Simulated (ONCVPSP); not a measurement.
# Al: generating and testing an ONCV potential

Do these settings give a usable potential? It is generated, then checked for transferability, scattering, ghosts and hardness.

Program: ONCVPSP 4.0.1.1 (patched build). Reference atom: LDA (Perdew-Wang 92), scalar-relativistic, spherical and spin-unpolarised. All values are calculated.

## 1. The design

Typed settings, in words:

| Property | Result |
| --- | --- |
| element | aluminium (Al, Z = 13) |
| type | optimised norm-conserving Vanderbilt (ONCV) |
| frozen core | [He] |
| valence charge | 11 |
| reference configuration | 2s2 2p6 3s2 3p1 |
| partial waves | 2s+3s: rc 1.20 bohr, ncon 4, nbas 8, qcut 10.9 1/bohr, 2 projectors; 2p+3p: rc 1.20 bohr, ncon 5, nbas 10, qcut 10.2 1/bohr, 2 projectors; d scattering state at 0.42 Ha: rc 1.05 bohr, ncon 5, nbas 9, qcut 9.2 1/bohr, 2 projectors, debl 0.9 Ha |
| local potential | polynomial inside 0.90 bohr (lpopt 5, dvloc0 -1 Ha) |
| core correction | not asked for |

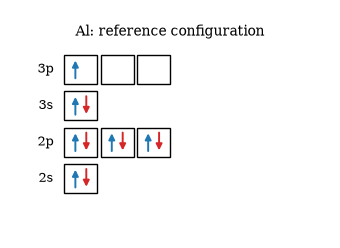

The outer shells as boxes. The arrows follow Hund's rule for the drawing; the calculation itself is spin-unpolarised.

An earlier all-electron run gives the scale for the radii.

All-electron outer shells of the reference configuration (LDA (PZ), scalar-relativistic, ld1.x):

```csv
shell,level (eV),outermost node (bohr),outermost maximum (bohr)
1s,-1504.30,–,0.08
2s,-107.50,0.17,0.50
2p,-69.71,–,0.43
3s,-7.84,0.80,2.06
3p,-2.79,0.82,2.64
```

## 2. The generation run

The input, Al.dat:

```
# ATOM AND REFERENCE CONFIGURATION
# atsym  z   nc   nv     iexc    psfile
  Al 13.00    1    4  -001012      upf
#
#   n    l    f
    1    0    2.00
    2    0    2.00
    2    1    6.00
    3    0    2.00
    3    1    1.00
#
# PSEUDOPOTENTIAL AND OPTIMIZATION
# lmax
    2
#
#   l,   rc,      ep,       ncon, nbas, qcut
    0    1.20    0.00    4    8   10.90
    1    1.20    0.00    5   10   10.20
    2    1.05    0.42    5    9    9.20
#
# LOCAL POTENTIAL
# lloc, lpopt,  rc(5),   dvloc0
    4    5    0.90   -1.00
#
# VANDERBILT-KLEINMAN-BYLANDER PROJECTORs
# l, nproj, debl
    0    2    0.90
    1    2    3.20
    2    2    0.90
#
# MODEL CORE CHARGE
# icmod, fcfact, rcfact
    0    0.00    0.00
#
# LOG DERIVATIVE ANALYSIS
# epsh1, epsh2, depsh
   -5.00    5.00    0.04
#
# OUTPUT GRID
# rlmax, drl
    6.00    0.01
#
# TEST CONFIGURATIONS
# ncnf
    4
# nvcnf
#   n    l    f
    4
    2    0    2.00
    2    1    6.00
    3    0    2.00
    3    1    0.00
#
    4
    2    0    2.00
    2    1    6.00
    3    0    1.00
    3    1    0.00
#
    4
    2    0    2.00
    2    1    6.00
    3    0    0.00
    3    1    0.00
#
    4
    2    0    2.00
    2    1    6.00
    3    0    0.00
    3    1    3.00
#
```

Command:

```console
$ oncvpsp.x < Al.dat > Al.out
```

The output, Al.out (without the consistency checks and plot data):

```text
ONCVPSP  (Optimized Norm-Conservinng Vanderbilt PSeudopotential)
scalar-relativistic version 4.0.1.1, modified

#   n    l    f        energy (Ha)
    1    0    2.00    -5.5281940E+01
    2    0    2.00    -3.9508576E+00
    2    1    6.00    -2.5622893E+00
    3    0    2.00    -2.8775247E-01
    3    1    1.00    -1.0230788E-01

Reference configufation results
  iterations    24
  all-electron total energy (Ha)   -2.41766020D+02

Begin loop to  construct optimized pseudo wave functions
and semi-local pseudopoentials for all angular momenta

Calculating optimized projector #   1

 for l=   0

    Fraction of norm inside rc  0.961075
    Optimizing pswf for qcut=  10.92 a_B^-1,  ecut=  59.59 Ha
    Residual kinetic energy error=  5.25D-09 Ha

    Energy error per electron        Cutoff
         Ha          eV             Ha
         0.01000     0.27211       20.38
         0.00100     0.02721       27.49
         0.00010     0.00272       34.00
         0.00001     0.00027       39.59

Calculating optimized projector #   2

 for l=   0

    Fraction of norm inside rc  0.053271
    Optimizing pswf for qcut=  10.92 a_B^-1,  ecut=  59.59 Ha
    Residual kinetic energy error=  1.14D-07 Ha

    Energy error per electron        Cutoff
         Ha          eV             Ha
         0.01000     0.27211       13.48
         0.00100     0.02721       19.76
         0.00010     0.00272       25.15
         0.00001     0.00027       31.06

Calculating optimized projector #   1

 for l=   1

    Fraction of norm inside rc  0.949046
    Optimizing pswf for qcut=  10.18 a_B^-1,  ecut=  51.86 Ha
    Residual kinetic energy error=  7.69D-04 Ha

    Energy error per electron        Cutoff
         Ha          eV             Ha
         0.01000     0.27211       42.48
         0.00100     0.02721       50.85
         0.00010     0.00272      201.78
         0.00001     0.00027      241.98

Calculating optimized projector #   2

 for l=   1

    Fraction of norm inside rc  0.025571
    Optimizing pswf for qcut=  10.18 a_B^-1,  ecut=  51.86 Ha
    Residual kinetic energy error=  1.52D-04 Ha

    Energy error per electron        Cutoff
         Ha          eV             Ha
         0.01000     0.27211       32.96
         0.00100     0.02721       44.17
         0.00010     0.00272       54.18
         0.00001     0.00027      168.63

   Wellstate for l =  2  n =  3
     eigenvalue =   0.4200
     asymptotic potential =   0.9200
     half-point radius =  3.7740

   Wellstate for l =  2  n =  4
     eigenvalue =   1.3200
     asymptotic potential =   1.8200
     half-point radius =  3.8229

Calculating optimized projector #   1

 for l=   2

    Fraction of norm inside rc  0.024398
    Optimizing pswf for qcut=   9.19 a_B^-1,  ecut=  42.23 Ha
    Residual kinetic energy error=  6.06D-05 Ha

    Energy error per electron        Cutoff
         Ha          eV             Ha
         0.01000     0.27211       10.69
         0.00100     0.02721       24.85
         0.00010     0.00272       38.95
         0.00001     0.00027      133.20

Calculating optimized projector #   2

 for l=   2

    Fraction of norm inside rc  0.054095
    Optimizing pswf for qcut=   9.19 a_B^-1,  ecut=  42.23 Ha
    Residual kinetic energy error=  1.80D-04 Ha

    Energy error per electron        Cutoff
         Ha          eV             Ha
         0.01000     0.27211       17.45
         0.00100     0.02721       32.48
         0.00010     0.00272       45.30
         0.00001     0.00027      121.91

Construct Vanderbilt / Kleinmman-Bylander projectors

B matrix Hermiticity error, ll=   0
   1   2    2.9134E-04

  Orthonormal projector coefficients  5.6887E+00  8.1031E-01

B matrix Hermiticity error, ll=   1
   1   2    1.2721E-04

  Orthonormal projector coefficients -8.6749E+00 -3.3459E+00

B matrix Hermiticity error, ll=   2
   1   2    6.6054E-06

  Orthonormal projector coefficients -8.8346E+01 -1.7095E+00

Pseudoatom total energy  -78.165145

Diagnostic tests using Vanderbilt-Kleinman-Bylander pseudopotentials
  1 or more projectors used as specified by nproj input data

   l    rcore       rmatch      e in        delta e   norm test  slope test

   0   1.2009731   1.2374373  -3.9508576   0.0000112   1.0001213   1.0001039
   0   1.2009731   1.2374373  -0.2877525   0.0000057   1.0000397   1.0000281

   1   1.2009731   1.2374373  -2.5622893  -0.0000026   1.0001383   1.0001419
   1   1.2009731   1.2374373  -0.1023079   0.0000045   1.0000495   1.0000441

   2   1.0528772   1.0848448   0.4200000   0.0000318   1.0000852   1.0000852
   2   1.0528772   1.0848448   1.3200000   0.0000438   1.0001109   1.0001109

 Testing for bound ghosts
   n   l    E NL Schr. Eq   E Basis Diag.   E Cutoff

   1   0       -3.950846       -3.950844    183.02
   2   0       -0.287747       -0.138239    183.02

   2   1       -2.562292       -2.562270    347.48
   3   1       -0.102303        0.159593    347.48

 Testing for highly-localized positive-energy ghosts
       l    <radius>/rc     E Basis Diag.   E Cutoff

       2        0.357302      170.037361    397.00  WARNING - GHOST(+)

Test configuration 0

   n   l     f        eae           eps        diff
   1   0  2.0000  -55.28193956
   2   0  2.0000   -3.95085762   -3.95084641    1.12D-05
   2   1  6.0000   -2.56228932   -2.56229194   -2.63D-06
   3   0  2.0000   -0.28775247   -0.28774673    5.74D-06
   3   1  1.0000   -0.10230788   -0.10230340    4.49D-06

    Total energies and differences
      AE_ref= -2.41766020D+02  AE_tst= -2.41766020D+02  dif=  0.00D+00
      PS_ref= -7.81651447D+01  PS_tst= -7.81651447D+01  dif=  4.26D-14
      PSP excitation error= -4.26D-14

Test configuration 1

   n   l     f        eae           eps        diff
   1   0  2.0000  -55.59509056
   2   0  2.0000   -4.25826699   -4.25785434    4.13D-04
   2   1  6.0000   -2.87010140   -2.86901471    1.09D-03
   3   0  2.0000   -0.54817653   -0.54815363    2.29D-05

    Total energies and differences
      AE_ref= -2.41766020D+02  AE_tst= -2.41551372D+02  dif=  2.15D-01
      PS_ref= -7.81651447D+01  PS_tst= -7.79505078D+01  dif=  2.15D-01
      PSP excitation error=  1.11D-05

Test configuration 2

   n   l     f        eae           eps        diff
   1   0  2.0000  -56.06049498
   2   0  2.0000   -4.70961759   -4.71091398   -1.30D-03
   2   1  6.0000   -3.32137754   -3.32029631    1.08D-03
   3   0  1.0000   -0.87938017   -0.87945643   -7.63D-05

    Total energies and differences
      AE_ref= -2.41766020D+02  AE_tst= -2.40839522D+02  dif=  9.26D-01
      PS_ref= -7.81651447D+01  PS_tst= -7.72386217D+01  dif=  9.27D-01
      PSP excitation error= -2.47D-05

Test configuration 3

psatom: WARNING lschvkbb convergence error n,l,iter=   3   1   4
ea(ii),et,emin,emax -1.103793E-01 -1.214172E-01 -1.214172E-01 -1.214172E-01
run_config: WARNING for fully non-local PS atom, stg. 1
 WARNING no output for configuration 4

Test configuration 4

   n   l     f        eae           eps        diff
   1   0  2.0000  -55.40971934
   2   0  2.0000   -4.07613738   -4.07926308   -3.13D-03
   2   1  6.0000   -2.68639485   -2.68918369   -2.79D-03
   3   1  3.0000   -0.14479582   -0.14481257   -1.67D-05

    Total energies and differences
      AE_ref= -2.41766020D+02  AE_tst= -2.41379973D+02  dif=  3.86D-01
      PS_ref= -7.81651447D+01  PS_tst= -7.77790526D+01  dif=  3.86D-01
      PSP excitation error= -4.49D-05
```

Wall time 3.6 s (1 thread of Neoverse-V2, shared host).

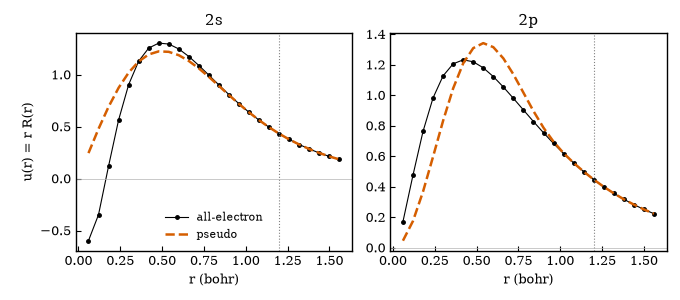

Bound waves of the atom and their pseudo partners (2s, 2p), with the matching radii dotted. The curves join 26 sampled radii.

## 3. The configuration tests of the same run

1 test gave no usable energy difference (2s2 2p6 3s0 3p0).

The tests as a table, with energies relative to 2s2 2p6 3s2 3p1.

```csv
valence configuration,charge,ΔE all-electron (eV),error AE − PS (meV)
2s2 2p6 3s2 3p0,+1,5.841,+0.3
2s2 2p6 3s1 3p0,+2,25.211,-0.7
2s2 2p6 3s0 3p3,0,10.505,-1.2
```

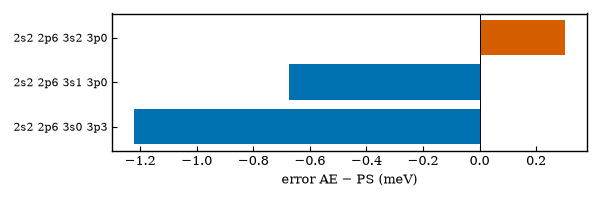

Error of the potential in each test configuration.

## 4. Logarithmic derivatives

Taken from the files of the generation run. The phase is arctan(r·R′/R) of the radial function R, unwrapped, with energies in Ha. A pole is an energy at which the radial function vanishes at the test radius. The pseudo phase is shifted by a multiple of π to meet the all-electron one at the reference energy. Levels narrower than the energy grid can be missing from the poles. The last column is the largest difference on the grid between −0.5 and +0.5 Ha.

```tsv
channel	radius (bohr)	reference (Ha)	poles AE	poles PS	window around the reference with phases within 0.05 rad (Ha)	largest difference near zero (rad)
s	1.22	-0.29	-3.50	-3.50	the whole range	0.000
p	1.22	-0.10	-2.13	-2.13	the whole range	0.000
d	1.07	0.42	none	none	the whole range	0.000
```

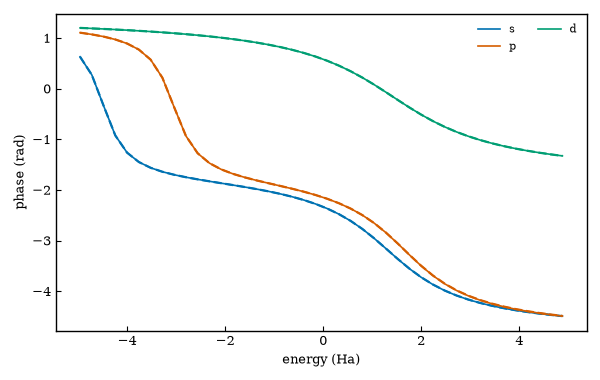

All-electron (solid) and pseudo (dashed) phases against energy.

## 5. Plane-wave cutoff and ghosts

From the same output: the cutoffs (Ha) at which the residual kinetic energy of the hardest occupied pseudo-wave falls to 1 and 0.1 mHa per electron are 51 Ha and 202 Ha.

The program's own ghost test: no bound ghost flagged; GHOST(+) flagged for d at 4627.0 eV.

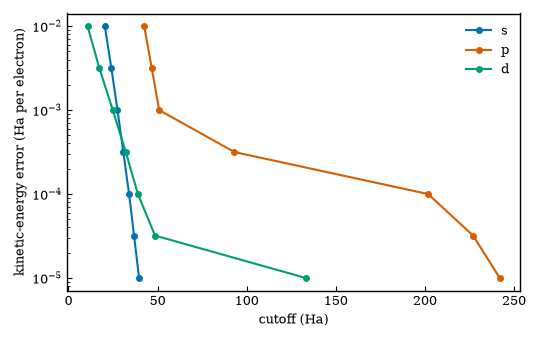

Convergence profile of the first projector's wave in each channel.

## 6. Results

| quantity | value |
| --- | --- |
| cutoffs for 1 and 0.1 mHa per electron, occupied waves | 51 Ha and 202 Ha |
| bound ghosts | none found |
| GHOST(+) flags | d at 4627 eV |
| largest test error (AE − PS) | -1.2 meV, for 2s2 2p6 3s0 3p3 (1 test unsolved) |
| largest phase difference near zero energy, channels read | 0.000 rad |

What this shows: The worst unpolarised test, 2s2 2p6 3s0 3p3, is off by 1.2 meV on 10.5 eV; by total energies transferability rates as very good where solved. Of the tests 1 gave no usable energy difference, which is a warning in itself. By its cutoff, 51 Ha for the looser tolerance, it is hard. The tighter tolerance needs 202 Ha, and converged work needs a cutoff nearer that. At the looser tolerance the 2p wave is the slowest; 3p needs 44 Ha. The program's ghost test flags no bound state. Near zero energy the phases of the channels with partial waves agree within 0.001 rad. The program also flags highly localised states, GHOST(+) (d). These are tests on the free atom; a crystal test is still owed.
